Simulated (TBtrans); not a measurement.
# Electron transmission: V chain with one Se atom in line

The transmission of a V chain with one Se atom in line, at zero bias (PBE in SIESTA and TBtrans, DZP basis). The grey steps count the channels that the perfect lead has open at each energy, the most that could pass. The atoms stand where they were built, without relaxation.

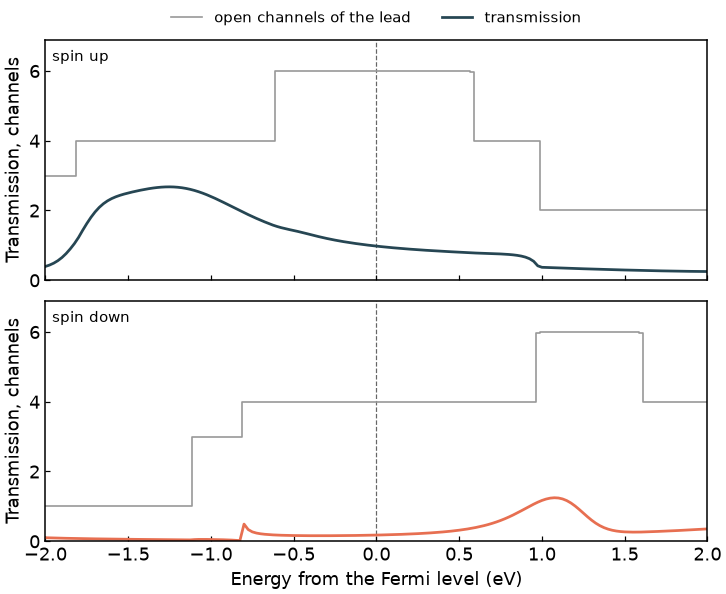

At the Fermi level 0.977 of six spin-up and 0.176 of four spin-down channels get through, together 0.577 G₀ (G₀ = 2e²/h, both spins of one channel). The leads are straight, evenly spaced chains, which a free chain of such atoms needn't be.

Values given without a source come from calculations.

Measured cost: 4.2 s on 4 MPI ranks of Arm Neoverse V2, shared host (TBtrans, transmission, PBE, spin-polarised, V12Se, 13 atoms, k-mesh 1×1×2, basis DZP, transverse mesh 1×1). The earlier runs whose files it reads are not counted.
